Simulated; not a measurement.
# Where the states of amorphous Ge₂Sb₂Te₅ with 8 at. % C lie

Amorphous Ge₂Sb₂Te₅ with 8 at. % C. The cell has 78 atoms. It was melted and quenched with a machine-learned potential, then relaxed with the functional used here. Calculated with the PBE functional (a plane-wave cutoff of 420 eV and the Γ point alone). The curves show what each element contributes.

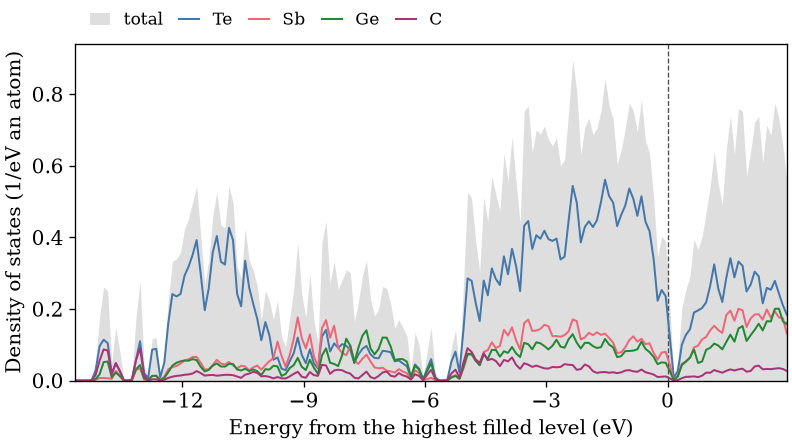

Filled and empty levels are 0.3 eV apart. Only the Γ point was run; other k-points may narrow this a little. The uppermost 1.5 eV of filled states are mostly Te p (about 65 %), then Sb p (15 %). In the first eV above the gap, Te p has the largest share (about 45 %). PBE as a rule gives too small a gap. Spin–orbit coupling is left out. Another cell of the same composition would give somewhat different levels, above all at the edges of the gap, where single levels can stand apart from the rest.

The run (SCF and DOS, PBE+D3(BJ), Ge8Sb8Te20C3, 78 atoms, k-mesh 1×1×1, cutoff 420 eV) took 76 s on 4 threads of Arm Neoverse V1, shared host.
